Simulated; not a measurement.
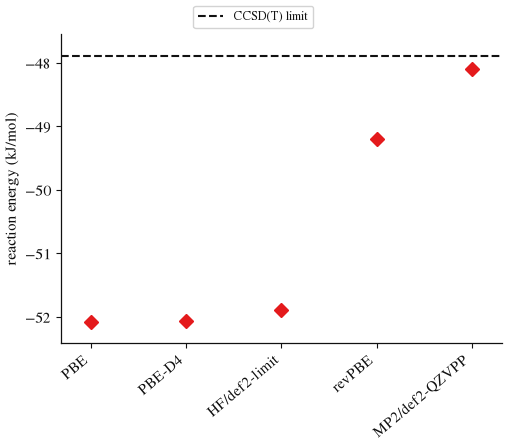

Electronic reaction energy of BGeNH₃F ([F][GeH]1[BH][NH]1) → BGeNH₃F (F[B]1[NH][GeH2]1) (SMILES in brackets) at several levels (functionals in def2-TZVPP unless a basis is named), isolated molecules at PBE0-D4 triple-zeta geometries, minima by their frequencies, no zero-point or thermal terms. The line is frozen-core CCSD(T) at the basis limit (MP2 extrapolated from triple and quadruple zeta, plus CCSD(T) less MP2 in a smaller set). No dispersion term is added to PBE and revPBE. The distance of MP2/def2-QZVPP to the limit includes basis error.

> What do zero-point energy and temperature add?

Zero-point change −1.0 kJ/mol; at 298.15 K and 1 bar the CCSD(T) limit plus thermal terms gives an enthalpy of reaction of −49.4 and a free energy of −48.9 kJ/mol (harmonic PBE0-D4 modes, ideal gas).

> Which level comes closest to the line (CCSD(T) limit), and which misses most?

Closest MP2/def2-QZVPP (−48.1 kJ/mol), against −47.9 kJ/mol; farthest PBE (−52.1 kJ/mol).

Known limits of this run: no scalar relativity up to krypton; outer-core shells are correlated without core-valence functions, which makes the correlated values less sure.
